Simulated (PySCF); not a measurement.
# MoH4 (triplet): EPR parameters

Wanted: EPR parameters for MoH4 (triplet) (`[H][Mo]([H])([H])[H]`).

Programs: PySCF 2.14.0, with routines of our own; each step states its level. All values are computed. Atoms count from 0.

## 1. The system as given

5 atoms, charge 0, multiplicity 3; geometry from: GFN2-xTB.

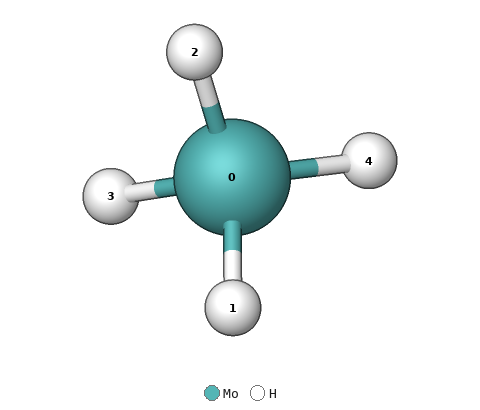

The starting geometry (molybdenum teal, hydrogen white); sticks join atoms by distance alone.

## 2. Relaxing the molecule at PBE0-D3(BJ)/def2-SVP

The job: settings as JSON, then the geometry in Å.

```
{"job": {"xc": "PBE0", "basis": "def2-SVP", "d3": "d3bj", "grid": 1, "maxiter": 30, "shake": 0.03, "kind": "geom"}, "charge": 0, "multiplicity": 3}
Mo     0.062190    -0.077020     0.012450
H     -0.007790    -0.030390     1.666000
H      1.514000     0.004080    -0.593770
H     -0.696100     1.375370    -0.548580
H     -0.797450    -1.382520    -0.598230
```

Command:

```console
> OMP_NUM_THREADS=1 python heavy_run.py task.json out
```

One launch serves the whole session: the jobs run in the order shown.

The log of the run:

```text
step   0  E = -70.44508350  max force = 0.041848
step   1  E = -70.44978403  max force = 0.007120
step   2  E = -70.45021274  max force = 0.002351
step   3  E = -70.45033852  max force = 0.001408
step   4  E = -70.45036099  max force = 0.000836
step   5  E = -70.45036492  max force = 0.000070
optimisation converged
```

Wall time 22 s (1 thread of Arm Neoverse N1, shared host); peak memory 0.24 GiB.

Relaxation path:

```tsv
step	energy from step 0 (eV)	largest force component (eV/Å)
0	0.0000	2.1519
1	-0.1279	0.3661
2	-0.1396	0.1209
3	-0.1430	0.0724
4	-0.1436	0.0430
5	-0.1437	0.0036
```

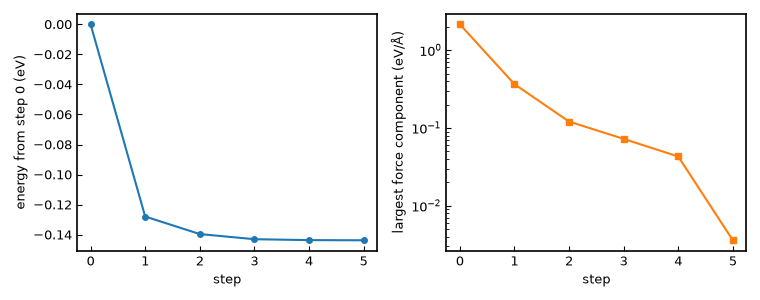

Energy and largest force along the relaxation.

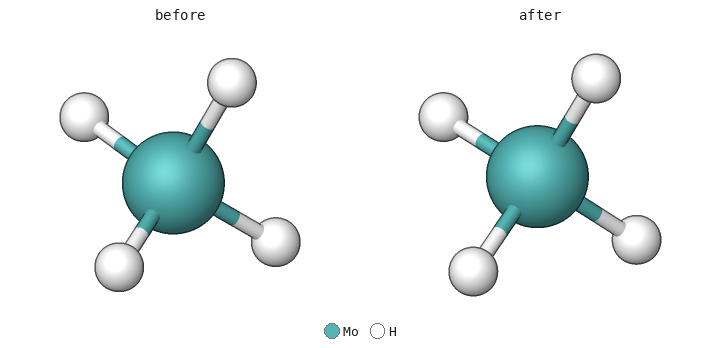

Before and after, at one scale.

Distances of close pairs at the start and the end, largest changes first:

```tsv
bond	before (Å)	after (Å)	change (Å)
Mo0–H2	1.575	1.686	+0.111
Mo0–H3	1.732	1.687	-0.045
Mo0–H1	1.656	1.687	+0.031
Mo0–H4	1.678	1.687	+0.008
```

The final coordinates are the input of the step that follows.

```tsv
at the end point	value
point group (found at 0.08 Å tolerance)	Td
rotational constants (GHz, main isotopes)	66.168, 66.103, 66.062
dipole moment (D)	0.00
⟨S²⟩	2.029
```

## 3. EPR parameters: PBE0/pcH-1 Mo:dyall-v2z, spin–orbit

The job: settings as JSON, then the geometry in Å.

```
{"job": {"kind": "hepr", "xc": "PBE0", "basis": {"default": "pcH-1", "Mo": "dyall-v2z"}, "rel": "so"}, "charge": 0, "multiplicity": 3}
Mo     0.014357    -0.022219    -0.012159
H      0.010230    -0.049155     1.674173
H      1.606451    -0.041458    -0.568141
H     -0.753647     1.377627    -0.555218
H     -0.802542    -1.375274    -0.600784
```

With the program's defaults for keys left out, this is: PBE0/pcH-1 Mo:dyall-v2z EPR parameters from three collinear SCF solutions, X2C with spin-orbit coupling, screened-nuclear two-electron part, Gaussian nuclei, gas phase.

The log of the run:

```text
spin-free SCF
start: lowest of 5 solutions in x2c-SVPall, at 0.0000 0.0000 0.0000 0.0000 0.0000 Eh above it
final grid: 35896 points
cycle   1  E = -4050.4454714702  dE = -3.423e-01  |g| = 3.572e-01  |ddm| = 4.043e-01
cycle   2  E = -4050.4444712229  dE =  1.000e-03  |g| = 1.163e-01  |ddm| = 5.340e-02
cycle   3  E = -4050.4418230181  dE =  2.648e-03  |g| = 1.246e-01  |ddm| = 1.289e-01
cycle   4  E = -4050.4458691188  dE = -4.046e-03  |g| = 3.183e-02  |ddm| = 1.082e-01
cycle   5  E = -4050.4463240300  dE = -4.549e-04  |g| = 4.211e-04  |ddm| = 2.830e-02
cycle   6  E = -4050.4463241747  dE = -1.447e-07  |g| = 1.120e-04  |ddm| = 6.045e-04
cycle   7  E = -4050.4463242052  dE = -3.050e-08  |g| = 5.199e-05  |ddm| = 3.311e-04
cycle   8  E = -4050.4463242159  dE = -1.069e-08  |g| = 1.446e-05  |ddm| = 2.778e-04
cycle   9  E = -4050.4463242161  dE = -2.074e-10  |g| = 6.232e-06  |ddm| = 3.187e-05
converged SCF energy = -4050.4463242161
two-component SCF, magnetisation along principal axis 1
cycle   1  E = -4050.2298241226  dE = -4.050e+03  |FDS-SDF| = 4.835e+01
cycle   2  E = -4050.7085481583  dE = -4.787e-01  |FDS-SDF| = 1.790e-01
cycle   3  E = -4050.7088241510  dE = -2.760e-04  |FDS-SDF| = 6.777e-03
cycle   4  E = -4050.7088524520  dE = -2.830e-05  |FDS-SDF| = 3.960e-03
cycle   5  E = -4050.7088590453  dE = -6.593e-06  |FDS-SDF| = 2.368e-03
cycle   6  E = -4050.7088641732  dE = -5.128e-06  |FDS-SDF| = 1.384e-03
cycle   7  E = -4050.7088657928  dE = -1.620e-06  |FDS-SDF| = 3.361e-04
cycle   8  E = -4050.7088659771  dE = -1.843e-07  |FDS-SDF| = 9.002e-05
cycle   9  E = -4050.7088659996  dE = -2.250e-08  |FDS-SDF| = 1.837e-05
converged, E = -4050.7088659996
two-component SCF, magnetisation along principal axis 2
cycle   1  E = -4050.2298241226  dE = -4.050e+03  |FDS-SDF| = 4.835e+01
cycle   2  E = -4050.7085481661  dE = -4.787e-01  |FDS-SDF| = 1.790e-01
cycle   3  E = -4050.7088241584  dE = -2.760e-04  |FDS-SDF| = 6.777e-03
cycle   4  E = -4050.7088524568  dE = -2.830e-05  |FDS-SDF| = 3.960e-03
cycle   5  E = -4050.7088590487  dE = -6.592e-06  |FDS-SDF| = 2.368e-03
cycle   6  E = -4050.7088641745  dE = -5.126e-06  |FDS-SDF| = 1.384e-03
cycle   7  E = -4050.7088657928  dE = -1.618e-06  |FDS-SDF| = 3.359e-04
cycle   8  E = -4050.7088659767  dE = -1.839e-07  |FDS-SDF| = 8.987e-05
cycle   9  E = -4050.7088659990  dE = -2.238e-08  |FDS-SDF| = 1.832e-05
converged, E = -4050.7088659990
two-component SCF, magnetisation along principal axis 3
cycle   1  E = -4050.2298241227  dE = -4.050e+03  |FDS-SDF| = 4.835e+01
cycle   2  E = -4050.7085481698  dE = -4.787e-01  |FDS-SDF| = 1.790e-01
cycle   3  E = -4050.7088241614  dE = -2.760e-04  |FDS-SDF| = 6.777e-03
cycle   4  E = -4050.7088524587  dE = -2.830e-05  |FDS-SDF| = 3.960e-03
cycle   5  E = -4050.7088590500  dE = -6.591e-06  |FDS-SDF| = 2.368e-03
cycle   6  E = -4050.7088641754  dE = -5.125e-06  |FDS-SDF| = 1.384e-03
cycle   7  E = -4050.7088657933  dE = -1.618e-06  |FDS-SDF| = 3.359e-04
cycle   8  E = -4050.7088659771  dE = -1.838e-07  |FDS-SDF| = 8.985e-05
cycle   9  E = -4050.7088659995  dE = -2.240e-08  |FDS-SDF| = 1.831e-05
converged, E = -4050.7088659995

g tensor 1.97801 1.97814 1.97819   isotropic 1.97811

Hyperfine (MHz)
atom isotope      a_iso        A1        A2        A3
  0   95Mo       67.05      66.96      67.08      67.11
  1     1H      -62.70     -75.15     -75.11     -37.84
  2     1H      -62.69     -75.12     -75.11     -37.83
  3     1H      -62.69     -75.13     -75.09     -37.85
  4     1H      -62.69     -75.14     -75.11     -37.82

Field gradients (au) and densities at the nuclei (bohr^-3)
atom        Vxx        Vyy        Vzz        centre      nuclear mean
  0 Mo     0.0015     0.0052    -0.0067      89401.209      87981.282
  1 H     -0.0548    -0.0548     0.1096          0.419          0.419
  2 H     -0.0548    -0.0548     0.1096          0.419          0.419
  3 H     -0.0548    -0.0548     0.1096          0.419          0.419
  4 H     -0.0548    -0.0548     0.1096          0.419          0.419
without picture change
  0 Mo                          -0.0070                    173381.599
```

Run time: 81 s. Hardware: 1 thread of Arm Neoverse N1, shared host; peak memory 0.71 GiB.

Key values:

```tsv
quantity	value
g(iso)	1.9781
```

Mulliken spin populations:

```tsv
atom	value (e)
Mo0	2.49
H1	-0.12
H2	-0.12
H3	-0.12
H4	-0.12
```

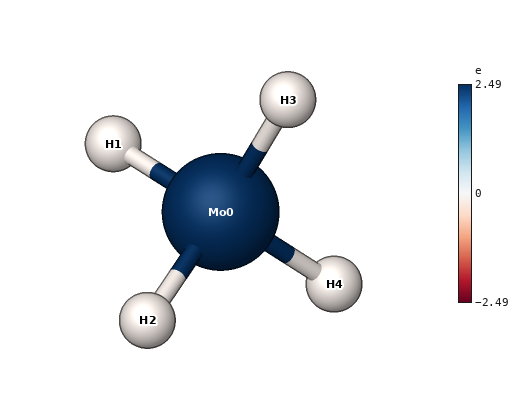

Mulliken spin populations, as colours on the atoms.

## 4. EPR parameters: PBE0/pcH-1 Mo:dyall-v2z, spin-free

The job: settings as JSON, then the geometry in Å.

```
{"job": {"kind": "hepr", "xc": "PBE0", "basis": {"default": "pcH-1", "Mo": "dyall-v2z"}, "rel": "sf"}, "charge": 0, "multiplicity": 3}
Mo     0.014357    -0.022219    -0.012159
H      0.010230    -0.049155     1.674173
H      1.606451    -0.041458    -0.568141
H     -0.753647     1.377627    -0.555218
H     -0.802542    -1.375274    -0.600784
```

Method: PBE0/pcH-1 Mo:dyall-v2z EPR parameters from three collinear SCF solutions, X2C without spin-orbit coupling, Gaussian nuclei, gas phase.

The log of the run:

```text
spin-free SCF
start: lowest of 5 solutions in x2c-SVPall, at 0.0000 0.0000 0.0000 0.0000 0.0000 Eh above it
final grid: 35896 points
cycle   1  E = -4050.4454714702  dE = -3.423e-01  |g| = 3.572e-01  |ddm| = 4.043e-01
cycle   2  E = -4050.4444712229  dE =  1.000e-03  |g| = 1.163e-01  |ddm| = 5.340e-02
cycle   3  E = -4050.4418230181  dE =  2.648e-03  |g| = 1.246e-01  |ddm| = 1.289e-01
cycle   4  E = -4050.4458691188  dE = -4.046e-03  |g| = 3.183e-02  |ddm| = 1.082e-01
cycle   5  E = -4050.4463240300  dE = -4.549e-04  |g| = 4.211e-04  |ddm| = 2.830e-02
cycle   6  E = -4050.4463241747  dE = -1.447e-07  |g| = 1.120e-04  |ddm| = 6.045e-04
cycle   7  E = -4050.4463242052  dE = -3.050e-08  |g| = 5.199e-05  |ddm| = 3.311e-04
cycle   8  E = -4050.4463242159  dE = -1.069e-08  |g| = 1.446e-05  |ddm| = 2.778e-04
cycle   9  E = -4050.4463242161  dE = -2.074e-10  |g| = 6.232e-06  |ddm| = 3.187e-05
converged SCF energy = -4050.4463242161
two-component SCF, magnetisation along principal axis 1
cycle   1  E = -4050.4463242157  dE = -4.050e+03  |FDS-SDF| = 8.813e-06
cycle   2  E = -4050.4463242157  dE = -6.366e-12  |FDS-SDF| = 8.757e-06
converged, E = -4050.4463242157
two-component SCF, magnetisation along principal axis 2
cycle   1  E = -4050.4463242158  dE = -4.050e+03  |FDS-SDF| = 8.813e-06
cycle   2  E = -4050.4463242157  dE =  3.911e-11  |FDS-SDF| = 8.757e-06
converged, E = -4050.4463242157
two-component SCF, magnetisation along principal axis 3
cycle   1  E = -4050.4463242157  dE = -4.050e+03  |FDS-SDF| = 8.813e-06
cycle   2  E = -4050.4463242157  dE = -1.637e-11  |FDS-SDF| = 8.757e-06
converged, E = -4050.4463242157

g tensor 2.00242 2.00242 2.00242   isotropic 2.00242

Hyperfine (MHz)
atom isotope      a_iso        A1        A2        A3
  0   95Mo       58.62      58.54      58.64      58.67
  1     1H      -62.90     -76.10     -76.07     -36.55
  2     1H      -62.89     -76.08     -76.07     -36.52
  3     1H      -62.90     -76.09     -76.07     -36.53
  4     1H      -62.90     -76.08     -76.06     -36.54

Field gradients (au) and densities at the nuclei (bohr^-3)
atom        Vxx        Vyy        Vzz        centre      nuclear mean
  0 Mo     0.0015     0.0052    -0.0067      89381.614      87961.666
  1 H     -0.0548    -0.0548     0.1096          0.419          0.419
  2 H     -0.0548    -0.0548     0.1096          0.419          0.419
  3 H     -0.0548    -0.0548     0.1096          0.419          0.419
  4 H     -0.0548    -0.0548     0.1096          0.419          0.419
without picture change
  0 Mo                          -0.0070                    173384.430
```

It took 44 s on 1 thread of Arm Neoverse N1, shared host; peak memory 0.67 GiB.

From this job:

```tsv
quantity	value
g(iso)	2.0024
```

## 5. Results

| quantity | value |
| --- | --- |
| point group | Td |
| rotational constants (main isotopes) | 66.17, 66.10, 66.06 GHz |
| g(iso) (step 3, PBE0/pcH-1 Mo:dyall-v2z, spin–orbit) | 1.9781 |
| a(iso) (step 3, PBE0/pcH-1 Mo:dyall-v2z, spin–orbit) | 95Mo Mo0 67.0, 1H H1 -62.7, 1H H2 -62.7 MHz |
| g(iso) (step 4, PBE0/pcH-1 Mo:dyall-v2z, spin-free) | 2.0024 |
| a(iso) (step 4, PBE0/pcH-1 Mo:dyall-v2z, spin-free) | 95Mo Mo0 58.6, 1H H1 -62.9, 1H H3 -62.9 MHz |

The start was shaken at random, so part of the energy gained undoes that. Over 5 steps the energy fell by 0.144 eV; of the close pairs, Mo0–H2 changed most, 1.575 to 1.686 Å. Without spin-orbit coupling g stays near the free electron's, so those rows hold no g shift.
